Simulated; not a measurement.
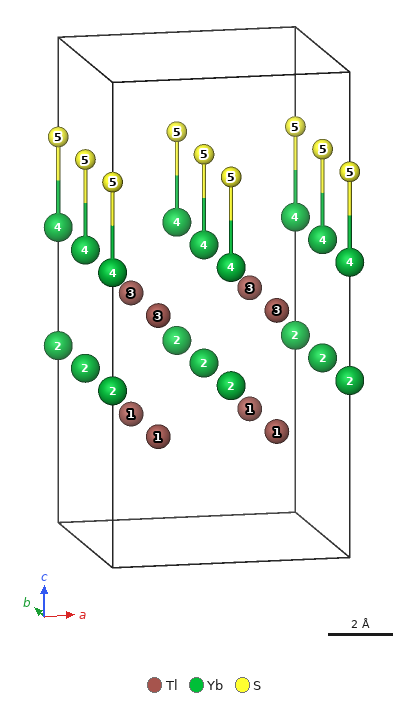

**Figure 1.** The input geometry (ball-and-stick view of the 2 × 2 repeat of the cell, with the vacuum cut short, seen slightly off an axis; atoms are numbered from 1 in the order of the input). An atom can appear more than once, as a periodic image.

**Run report: Yb2Tl2S, geometry relaxation (part 1 of 2)**

The run: geometry relaxation of Yb2Tl2S (slab, 5 atoms in the cell). Method and program: DFT PBE, scalar-relativistic, plane waves, PAW, no spin polarisation.

The input holds or restrains some coordinates. Forces given for the steps count only the free coordinates. It belongs to a series of runs on one base structure; here: S put at a top Yb site. Figures and captions count atoms from 1; the log counts them from 0 in places.

Input file:
```yaml
crystal:
  lattice:
    - [3.8535582489, 0.0, 0.0]
    - [0.0, 3.8535582489, 0.0]
    - [0.0, 0.0, 24.7803373733]
  atoms:
    - { symbol: Tl, position: [0.5, 0.5, 0.3430138933] }
    - { symbol: Yb, position: [0.0, 0.0, 0.4207682473] }
    - { symbol: Tl, position: [0.5, 0.5, 0.5007178759] }
    - { symbol: Yb, position: [0.0, 0.0, 0.5747145597] }
    - { symbol: S, position: [0.0, 0.0, 0.6925499207] }
basis:
  ecutwfc: 420
kpoints:
  mp_grid: { grid: [8, 8, 1] }
hamiltonian:
  xc: pbe
scf:
  occupations: { method: gaussian, width: 0.1 }
output:
  forces: true
  eigenvalues: true
  write_density: true
  write_potential: true
  elf: true
  volumetric_format: npy
relax:
  adjacent_minimum: "off"
  f_tol: 0.03
  max_steps: 70
  constraints: [{ sites: [0, 1] }]
efield:
  axis: 3
  dipole_correction: true
  ramp_width: 0.04
```

Machine: 4 threads of Arm Neoverse V1, 24 GiB of memory available, shared host.

Launched with:
```bash
dft run input.yaml --threads 4 --pin off --max-ram 10240MiB --backend cpu --events-out ev --progress --plain --runs-dir out
```

The program's output:
```
Engine: dft, aarch64-unknown-linux-gnu
Pseudopotentials: kind: paw
Pseudopotential: Tl, paw, valence charge 13, recommended cutoff 420 eV (normal), Tl.paw
Pseudopotential: Yb, paw, valence charge 24, recommended cutoff 420 eV (normal), Yb.paw
Pseudopotential: S, paw, valence charge 6, recommended cutoff 420 eV (normal), S.paw
Functional definition: PBE
  parameter kappa = 0.804
  parameter beta = 0.06672455060314922
  exchange = pbe_x(kappa = kappa, mu = beta*pi^2/3)
  correlation = pbe_c(beta = beta)
Crystal: 5 atoms, lattice volume = 367.986 Å³
Basis set: ecut = 420 eV, 7251 PW (Γ), exchange–correlation on 54×54×360 points (8 copies of the dense FFT grid, shifted against one another)
Bands: 48, of which v1, the nominal top of the filled ones, is band 40 counted from 1 (39 counted from 0)
Symmetry: 8 space group operations
Space group: P4mm (ITA 99), of the structure as read, at distance tolerance 7.2e-5 Å
k-points: 15 of 64
Non-local potential: Tl, projectors of the file, l = 0: 2, l = 1: 2, l = 2: 2, l = 3: 1
Non-local potential: Yb, projectors of the file, l = 0: 3, l = 1: 2, l = 2: 2, l = 3: 3
Non-local potential: S, projectors of the file, l = 0: 2, l = 1: 2, l = 2: 2
PAW form: soft (Blöchl's): semilocal exchange-correlation on the pseudo side does not see the compensation charge
PAW one-centre angular grid: Tl, 590 points (default); XC on 64 Gauss nodes
PAW one-centre angular grid: Yb, 590 points (default); XC on 64 Gauss nodes
PAW one-centre angular grid: S, 110 points (default); XC on 64 Gauss nodes
Initial density: superposition of atomic densities (neutral atoms: chi_scale 0, normalization atom), corrected by the library's trained network
Initial wavefunctions: pseudopotential atomic-orbital guess
Functional: x = pbe(κ = 0.804, μ = 0.2195149727645171), c = pbe(β = 0.06672455060314922)
SCF iter   1: F=—  HF=-51379.924052 eV  |F-HF|=—  |Δ(HF+E_count)|=         —  Δρ=1.13e-2  dr2=8.97e-1  ethr=1.77e-3  p=-0.239 e·Å  D=-1.18e-1 V/Å  ΔV_dip=2.91 eV  dr2_dipole=2.13e-3  V_vac-E_F(+/−)=6.96/4.04 eV  ⟨swp⟩=7.2  Hψ=2899  notcnv=0
efield: sawtooth ramp at fractional position 0.9978 (placed from the atoms, in the widest stretch of the axis that holds none; the zero of the levels goes with the place), width 0.0400; the density the first Hamiltonian is built on has a dipole p = -0.239 e·Å; the dipole correction subtracts the counter field D = -1.18e-1 V/Å, which shifts the + side's vacuum level by +2.91 eV against the − side's; the planar-averaged density in the ramp window peaks in size at 3.2e-5 e/Å³
preconditioner: auto → LDOS  [metal: Δε(μ)=0.111 eV  Ē_g=9.777 eV  σ=0.100 eV  W_gap=0.45  n_scr=60 (ndim 8)  ℏωp=16.9 eV  f_vac=0.535  D(μ)=3.68/eV (n_scr^D=10)  β→1.0]
SCF iter   2: F=—  HF=-51380.448215 eV  |F-HF|=—  |Δ(HF+E_count)|=   5.24e-1  Δρ=9.59e-2  dr2=4.87e1  ethr=1.12e-3  p=-0.271 e·Å  D=-1.33e-1 V/Å  ΔV_dip=3.30 eV  dr2_dipole=5.70e-3  V_vac-E_F(+/−)=6.73/3.43 eV  ⟨swp⟩=3.2  Hψ=1230  notcnv=0  defer=23  recentre
SCF iter   3: F=—  HF=-51379.911218 eV  |F-HF|=—  |Δ(HF+E_count)|=   5.37e-1  Δρ=9.93e-3  dr2=6.83e-1  ethr=1.12e-3  p=-0.247 e·Å  D=-1.22e-1 V/Å  ΔV_dip=3.01 eV  dr2_dipole=6.44e-3  V_vac-E_F(+/−)=7.03/4.01 eV  ⟨swp⟩=3.2  Hψ=1231  notcnv=0  defer=2
SCF iter   4: F=—  HF=-51379.888106 eV  |F-HF|=—  |Δ(HF+E_count)|=   2.31e-2  Δρ=7.10e-3  dr2=3.35e-1  ethr=8.54e-4  p=-0.255 e·Å  D=-1.25e-1 V/Å  ΔV_dip=3.11 eV  dr2_dipole=1.23e-3  V_vac-E_F(+/−)=7.07/3.96 eV  ⟨swp⟩=1.1  Hψ=823  notcnv=0  defer=10
SCF iter   5: F=—  HF=-51379.877034 eV  |F-HF|=—  |Δ(HF+E_count)|=   1.11e-2  Δρ=4.59e-3  dr2=1.12e-1  ethr=4.19e-4  p=-0.267 e·Å  D=-1.31e-1 V/Å  ΔV_dip=3.25 eV  dr2_dipole=3.52e-4  V_vac-E_F(+/−)=7.15/3.89 eV  ⟨swp⟩=1.1  Hψ=700  notcnv=0  defer=10
SCF iter   6: F=—  HF=-51379.873108 eV  |F-HF|=—  |Δ(HF+E_count)|=   3.93e-3  Δρ=2.47e-3  dr2=3.26e-2  ethr=1.40e-4  p=-0.272 e·Å  D=-1.34e-1 V/Å  ΔV_dip=3.32 eV  dr2_dipole=2.18e-3  V_vac-E_F(+/−)=7.17/3.85 eV  ⟨swp⟩=1.0  Hψ=698  notcnv=0  defer=10
SCF iter   7: F=—  HF=-51379.873696 eV  |F-HF|=—  |Δ(HF+E_count)|=   5.87e-4  Δρ=2.84e-3  dr2=4.29e-2  ethr=4.08e-5  p=-0.270 e·Å  D=-1.33e-1 V/Å  ΔV_dip=3.29 eV  dr2_dipole=1.05e-4  V_vac-E_F(+/−)=7.16/3.87 eV  ⟨swp⟩=1.2  Hψ=721  notcnv=0  defer=12
SCF iter   8: F=—  HF=-51379.872296 eV  |F-HF|=—  |Δ(HF+E_count)|=   1.40e-3  Δρ=1.53e-3  dr2=1.58e-2  ethr=4.08e-5  p=-0.271 e·Å  D=-1.34e-1 V/Å  ΔV_dip=3.31 eV  dr2_dipole=1.12e-3  V_vac-E_F(+/−)=7.16/3.85 eV  ⟨swp⟩=1.0  Hψ=698  notcnv=0  defer=12
SCF iter   9: F=—  HF=-51379.871837 eV  |F-HF|=—  |Δ(HF+E_count)|=   4.59e-4  Δρ=8.91e-4  dr2=5.95e-3  ethr=1.97e-5  p=-0.272 e·Å  D=-1.34e-1 V/Å  ΔV_dip=3.32 eV  dr2_dipole=5.96e-4  V_vac-E_F(+/−)=7.16/3.84 eV  ⟨swp⟩=1.2  Hψ=721  notcnv=0  defer=12
SCF iter  10: F=—  HF=-51379.871701 eV  |F-HF|=—  |Δ(HF+E_count)|=   1.36e-4  Δρ=1.67e-4  dr2=2.11e-4  ethr=7.43e-6  p=-0.272 e·Å  D=-1.34e-1 V/Å  ΔV_dip=3.32 eV  dr2_dipole=2.84e-5  V_vac-E_F(+/−)=7.16/3.84 eV  ⟨swp⟩=1.3  Hψ=711  notcnv=0  defer=13
SCF iter  11: F=-51379.871715 eV  HF=-51379.871698 eV  |F-HF|=1.66e-5  |Δ(HF+E_count)|=   2.98e-6  Δρ=7.24e-5  dr2=1.77e-5  ethr=2.81e-8  p=-0.272 e·Å  D=-1.34e-1 V/Å  ΔV_dip=3.32 eV  dr2_dipole=1.19e-6  V_vac-E_F(+/−)=7.16/3.84 eV  ⟨swp⟩=19.6  Hψ=9164  notcnv=0
SCF 1 converged in 11 iterations: F = -51379.871715 eV  dr2 = 1.77e-5
  greatest PAW one-centre occupation: 0.997 electrons in one spin orbital (limit 2), on the Yb atom at site 1 (counted from 0), in its partial waves of l = 0
relax step   1: F+E_penalty+E_count = -51379.87171503 eV  Δ(F+E_penalty+E_count) = +0.000e0 eV  max|allowed force component| = 1.668e0 eV/Å  Δτ_max = 0.0000 Å  (11 SCF iters, dr2 threshold 2.25e-5 eV, accepted)
Initial density: handed on by an earlier stage of this run
Initial wavefunctions: those handed on with the density
iter 1 solved again at ethr=2.20e-3 eV; its pass at ethr=3.10e-3 eV (dr2=1.76e0 eV) is discarded
SCF iter   1: F=—  HF=-51380.250867 eV  |F-HF|=—  |Δ(HF+E_count)|=         —  Δρ=1.33e-2  dr2=1.79e0  ethr=2.20e-3  p=-0.272 e·Å  D=-1.34e-1 V/Å  ΔV_dip=3.32 eV  dr2_dipole=4.00e-1  V_vac-E_F(+/−)=7.21/3.90 eV  ⟨swp⟩=1.0  Hψ=2295  notcnv=0  defer=25
efield: sawtooth ramp at fractional position 0.9978 (handed on by an earlier solve), width 0.0400; the density the first Hamiltonian is built on has a dipole p = -0.272 e·Å; the dipole correction subtracts the counter field D = -1.34e-1 V/Å, which shifts the + side's vacuum level by +3.32 eV against the − side's; the planar-averaged density in the ramp window peaks in size at 1.3e-6 e/Å³
preconditioner: auto → LDOS  [metal: Δε(μ)=0.032 eV  Ē_g=9.736 eV  σ=0.100 eV  W_gap=0.18  n_scr=60 (ndim 8)  ℏωp=16.9 eV  f_vac=0.541  D(μ)=11.35/eV (n_scr^D=90)  β→1.0]
SCF iter   2: F=—  HF=-51380.225491 eV  |F-HF|=—  |Δ(HF+E_count)|=   2.54e-2  Δρ=7.52e-3  dr2=1.91e-1  ethr=2.20e-3  p=-0.273 e·Å  D=-1.34e-1 V/Å  ΔV_dip=3.32 eV  dr2_dipole=3.40e-3  V_vac-E_F(+/−)=7.19/3.87 eV  ⟨swp⟩=3.1  Hψ=885  notcnv=0  defer=25
SCF iter   3: F=—  HF=-51380.342594 eV  |F-HF|=—  |Δ(HF+E_count)|=   1.17e-1  Δρ=4.91e-2  dr2=1.22e1  ethr=2.39e-4  p=-0.274 e·Å  D=-1.35e-1 V/Å  ΔV_dip=3.34 eV  dr2_dipole=5.43e-2  V_vac-E_F(+/−)=7.00/3.66 eV  ⟨swp⟩=2.8  Hψ=1534  notcnv=0  defer=26  recentre
SCF iter   4: F=—  HF=-51380.215641 eV  |F-HF|=—  |Δ(HF+E_count)|=   1.27e-1  Δρ=1.40e-2  dr2=1.02e0  ethr=2.39e-4  p=-0.273 e·Å  D=-1.34e-1 V/Å  ΔV_dip=3.33 eV  dr2_dipole=1.31e-3  V_vac-E_F(+/−)=7.13/3.81 eV  ⟨swp⟩=2.0  Hψ=886  notcnv=0  defer=26
SCF iter   5: F=—  HF=-51380.204907 eV  |F-HF|=—  |Δ(HF+E_count)|=   1.07e-2  Δρ=7.15e-3  dr2=2.81e-1  ethr=2.39e-4  p=-0.273 e·Å  D=-1.34e-1 V/Å  ΔV_dip=3.33 eV  dr2_dipole=9.59e-4  V_vac-E_F(+/−)=7.15/3.82 eV  ⟨swp⟩=1.0  Hψ=840  notcnv=0  defer=26
SCF iter   6: F=—  HF=-51380.201770 eV  |F-HF|=—  |Δ(HF+E_count)|=   3.14e-3  Δρ=4.06e-3  dr2=9.94e-2  ethr=2.39e-4  p=-0.273 e·Å  D=-1.34e-1 V/Å  ΔV_dip=3.32 eV  dr2_dipole=1.10e-3  V_vac-E_F(+/−)=7.16/3.84 eV  ⟨swp⟩=1.0  Hψ=694  notcnv=0  defer=26
SCF iter   7: F=—  HF=-51380.200444 eV  |F-HF|=—  |Δ(HF+E_count)|=   1.33e-3  Δρ=1.93e-3  dr2=2.03e-2  ethr=1.24e-4  p=-0.272 e·Å  D=-1.34e-1 V/Å  ΔV_dip=3.32 eV  dr2_dipole=8.64e-5  V_vac-E_F(+/−)=7.17/3.85 eV  ⟨swp⟩=1.0  Hψ=694  notcnv=0  defer=26
SCF iter   8: F=—  HF=-51380.200217 eV  |F-HF|=—  |Δ(HF+E_count)|=   2.27e-4  Δρ=1.30e-3  dr2=8.54e-3  ethr=2.54e-5  p=-0.272 e·Å  D=-1.34e-1 V/Å  ΔV_dip=3.31 eV  dr2_dipole=3.17e-5  V_vac-E_F(+/−)=7.17/3.85 eV  ⟨swp⟩=1.0  Hψ=694  notcnv=0  defer=26
SCF iter   9: F=—  HF=-51380.200126 eV  |F-HF|=—  |Δ(HF+E_count)|=   9.10e-5  Δρ=1.08e-3  dr2=6.06e-3  ethr=1.07e-5  p=-0.272 e·Å  D=-1.34e-1 V/Å  ΔV_dip=3.31 eV  dr2_dipole=8.56e-5  V_vac-E_F(+/−)=7.17/3.86 eV  ⟨swp⟩=1.0  Hψ=694  notcnv=0  defer=26
SCF iter  10: F=—  HF=-51380.200091 eV  |F-HF|=—  |Δ(HF+E_count)|=   3.53e-5  Δρ=9.84e-4  dr2=5.29e-3  ethr=7.58e-6  p=-0.272 e·Å  D=-1.34e-1 V/Å  ΔV_dip=3.31 eV  dr2_dipole=7.31e-5  V_vac-E_F(+/−)=7.17/3.86 eV  ⟨swp⟩=1.0  Hψ=694  notcnv=0  defer=26
SCF iter  11: F=—  HF=-51380.199953 eV  |F-HF|=—  |Δ(HF+E_count)|=   1.38e-4  Δρ=4.78e-4  dr2=1.25e-3  ethr=6.61e-6  p=-0.271 e·Å  D=-1.33e-1 V/Å  ΔV_dip=3.31 eV  dr2_dipole=5.52e-6  V_vac-E_F(+/−)=7.17/3.86 eV  ⟨swp⟩=1.0  Hψ=694  notcnv=0  defer=26
SCF iter  12: F=—  HF=-51380.199921 eV  |F-HF|=—  |Δ(HF+E_count)|=   3.13e-5  Δρ=2.56e-4  dr2=4.15e-4  ethr=1.56e-6  p=-0.271 e·Å  D=-1.33e-1 V/Å  ΔV_dip=3.30 eV  dr2_dipole=1.29e-6  V_vac-E_F(+/−)=7.17/3.86 eV  ⟨swp⟩=1.0  Hψ=694  notcnv=0  defer=26
SCF iter  13: F=—  HF=-51380.199910 eV  |F-HF|=—  |Δ(HF+E_count)|=   1.09e-5  Δρ=1.18e-4  dr2=1.20e-4  ethr=5.18e-7  p=-0.271 e·Å  D=-1.33e-1 V/Å  ΔV_dip=3.30 eV  dr2_dipole=1.35e-6  V_vac-E_F(+/−)=7.17/3.86 eV  ⟨swp⟩=1.1  Hψ=695  notcnv=0  defer=26
SCF iter  14: F=-51380.199893 eV  HF=-51380.199916 eV  |F-HF|=2.26e-5  |Δ(HF+E_count)|=   5.67e-6  Δρ=5.95e-5  dr2=3.65e-5  ethr=1.25e-7  p=-0.271 e·Å  D=-1.33e-1 V/Å  ΔV_dip=3.31 eV  dr2_dipole=1.79e-6  V_vac-E_F(+/−)=7.17/3.86 eV  ⟨swp⟩=20.0  Hψ=8206  notcnv=0
SCF 2 converged in 14 iterations: F = -51380.199893 eV  dr2 = 3.65e-5
[... from here on the iterations of each SCF are left out, up to the last one ...]
  Residual-converged pass: ⟨swp⟩=1.1  Hψ=781  notcnv=0  max |occ|·‖R‖ = 6.7e-9 eV (tolerance 1.0e-8 eV)  dr2=3.65e-5  dr2_onsite=2.88e-6  max |Δocc| = 3.7e-11
relax step   2: F+E_penalty+E_count = -51380.19989347 eV  Δ(F+E_penalty+E_count) = -3.282e-1 eV  max|allowed force component| = 1.223e0 eV/Å  Δτ_max = 0.1913 Å  (14 SCF iters, dr2 threshold 1.00e-4 eV, accepted)
efield: sawtooth ramp at fractional position 0.9978 (handed on by an earlier solve), width 0.0400; the density the first Hamiltonian is built on has a dipole p = -0.271 e·Å; the dipole correction subtracts the counter field D = -1.33e-1 V/Å, which shifts the + side's vacuum level by +3.31 eV against the − side's; the planar-averaged density in the ramp window peaks in size at 6.7e-7 e/Å³
preconditioner: auto → LDOS  [metal: Δε(μ)=0.005 eV  Ē_g=9.850 eV  σ=0.100 eV  W_gap=0.03  n_scr=60 (ndim 8)  ℏωp=16.9 eV  f_vac=0.547  D(μ)=15.71/eV (n_scr^D=140)  β→1.0]
SCF 3 converged in 18 iterations: F = -51380.300472 eV  dr2 = 1.06e-5
  Residual-converged pass: ⟨swp⟩=1.1  Hψ=782  notcnv=0  max |occ|·‖R‖ = 7.1e-9 eV (tolerance 1.0e-8 eV)  dr2=1.06e-5  dr2_onsite=6.05e-6  max |Δocc| = 5.6e-11
relax step   3: F+E_penalty+E_count = -51380.30047183 eV  Δ(F+E_penalty+E_count) = -1.006e-1 eV  max|allowed force component| = 1.259e0 eV/Å  Δτ_max = 0.1947 Å  (18 SCF iters, dr2 threshold 9.35e-5 eV, accepted)
efield: sawtooth ramp at fractional position 0.9978 (handed on by an earlier solve), width 0.0400; the density the first Hamiltonian is built on has a dipole p = -0.272 e·Å; the dipole correction subtracts the counter field D = -1.34e-1 V/Å, which shifts the + side's vacuum level by +3.31 eV against the − side's; the planar-averaged density in the ramp window peaks in size at 3.7e-7 e/Å³
preconditioner: auto → LDOS  [metal: Δε(μ)=0.059 eV  Ē_g=9.826 eV  σ=0.100 eV  W_gap=0.32  n_scr=60 (ndim 8)  ℏωp=16.9 eV  f_vac=0.552  D(μ)=4.26/eV (n_scr^D=10)  β→1.0]
SCF 4 converged in 14 iterations: F = -51380.364475 eV  dr2 = 3.00e-5
  Residual-converged pass: ⟨swp⟩=1.2  Hψ=783  notcnv=0  max |occ|·‖R‖ = 7.1e-9 eV (tolerance 1.0e-8 eV)  dr2=3.00e-5  dr2_onsite=1.09e-5  max |Δocc| = 4.2e-11
relax step   4: F+E_penalty+E_count = -51380.36447499 eV  Δ(F+E_penalty+E_count) = -6.400e-2 eV  max|allowed force component| = 2.572e-1 eV/Å  Δτ_max = 0.1727 Å  (14 SCF iters, dr2 threshold 1.00e-4 eV, accepted)
efield: sawtooth ramp at fractional position 0.9978 (handed on by an earlier solve), width 0.0400; the density the first Hamiltonian is built on has a dipole p = -0.272 e·Å; the dipole correction subtracts the counter field D = -1.34e-1 V/Å, which shifts the + side's vacuum level by +3.32 eV against the − side's; the planar-averaged density in the ramp window peaks in size at 3.2e-7 e/Å³
preconditioner: auto → LDOS  [metal: Δε(μ)=0.029 eV  Ē_g=9.827 eV  σ=0.100 eV  W_gap=0.16  n_scr=60 (ndim 8)  ℏωp=16.9 eV  f_vac=0.552  D(μ)=8.20/eV (n_scr^D=50)  β→1.0]
SCF 5 converged in 9 iterations: F = -51380.368905 eV  dr2 = 7.55e-7
  Residual-converged pass: ⟨swp⟩=1.1  Hψ=782  notcnv=0  max |occ|·‖R‖ = 7.1e-9 eV (tolerance 1.0e-8 eV)  dr2=7.55e-7  dr2_onsite=5.86e-7  max |Δocc| = 2.8e-11
relax step   5: F+E_penalty+E_count = -51380.36890485 eV  Δ(F+E_penalty+E_count) = -4.430e-3 eV  max|allowed force component| = 1.907e-2 eV/Å  Δτ_max = 0.0390 Å  (9 SCF iters, dr2 threshold 4.14e-6 eV, accepted)
iter 1 solved again at ethr=8.96e-10 eV; its pass at ethr=3.10e-3 eV (dr2=7.17e-7 eV) is discarded
SCF iter   1: F=—  HF=-51380.368816 eV  |F-HF|=—  |Δ(HF+E_count)|=         —  Δρ=1.40e-5  dr2=7.15e-7  ethr=8.96e-10  p=-0.272 e·Å  D=-1.34e-1 V/Å  ΔV_dip=3.32 eV  dr2_dipole=3.93e-9  V_vac-E_F(+/−)=7.21/3.89 eV  ⟨swp⟩=1.0  Hψ=1800  notcnv=0
efield: sawtooth ramp at fractional position 0.9978 (handed on by an earlier solve), width 0.0400; the density the first Hamiltonian is built on has a dipole p = -0.272 e·Å; the dipole correction subtracts the counter field D = -1.34e-1 V/Å, which shifts the + side's vacuum level by +3.32 eV against the − side's; the planar-averaged density in the ramp window peaks in size at 2.8e-7 e/Å³
preconditioner: auto → LDOS  [metal: Δε(μ)=0.019 eV  Ē_g=9.834 eV  σ=0.100 eV  W_gap=0.11  n_scr=60 (ndim 8)  ℏωp=16.9 eV  f_vac=0.552  D(μ)=7.64/eV (n_scr^D=50)  β→1.0]
SCF iter   2: F=—  HF=-51380.368908 eV  |F-HF|=—  |Δ(HF+E_count)|=   9.14e-5  Δρ=1.13e-4  dr2=5.93e-5  ethr=8.94e-10  p=-0.272 e·Å  D=-1.34e-1 V/Å  ΔV_dip=3.32 eV  dr2_dipole=2.13e-7  V_vac-E_F(+/−)=7.21/3.89 eV  ⟨swp⟩=3.0  Hψ=1438  notcnv=0
SCF iter   3: F=—  HF=-51380.368906 eV  |F-HF|=—  |Δ(HF+E_count)|=   1.82e-6  Δρ=5.30e-5  dr2=1.45e-5  ethr=8.94e-10  p=-0.272 e·Å  D=-1.34e-1 V/Å  ΔV_dip=3.32 eV  dr2_dipole=9.79e-9  V_vac-E_F(+/−)=7.21/3.89 eV  ⟨swp⟩=2.2  Hψ=1282  notcnv=0
SCF iter   4: F=—  HF=-51380.368906 eV  |F-HF|=—  |Δ(HF+E_count)|=   9.70e-8  Δρ=5.34e-5  dr2=1.25e-5  ethr=8.94e-10  p=-0.272 e·Å  D=-1.34e-1 V/Å  ΔV_dip=3.32 eV  dr2_dipole=2.11e-8  V_vac-E_F(+/−)=7.21/3.89 eV  ⟨swp⟩=2.0  Hψ=1094  notcnv=0
SCF iter   5: F=—  HF=-51380.368906 eV  |F-HF|=—  |Δ(HF+E_count)|=   5.54e-7  Δρ=8.80e-6  dr2=3.92e-7  ethr=8.94e-10  p=-0.272 e·Å  D=-1.34e-1 V/Å  ΔV_dip=3.32 eV  dr2_dipole=3.42e-9  V_vac-E_F(+/−)=7.21/3.89 eV  ⟨swp⟩=2.0  Hψ=952  notcnv=0
SCF iter   6: F=-51380.368906 eV  HF=-51380.368906 eV  |F-HF|=4.43e-8  |Δ(HF+E_count)|=   2.94e-8  Δρ=5.74e-7  dr2=3.14e-9  ethr=1.25e-10  p=-0.272 e·Å  D=-1.34e-1 V/Å  ΔV_dip=3.32 eV  dr2_dipole=1.23e-9  V_vac-E_F(+/−)=7.21/3.89 eV  ⟨swp⟩=10.6  Hψ=6057  notcnv=0
SCF 6 converged in 6 iterations: F = -51380.368906 eV  dr2 = 3.14e-9
relax step   6: F+E_penalty+E_count = -51380.36890569 eV  Δ(F+E_penalty+E_count) = -8.400e-7 eV  max|allowed force component| = 1.902e-2 eV/Å  Δτ_max = 0.0000 Å  (6 SCF iters, accepted)
```

The PBE relaxation behind this (5 atoms in its input) took 67 s (wall time) on 4 threads of Arm Neoverse V1. The machine was shared, and the program was a development build.
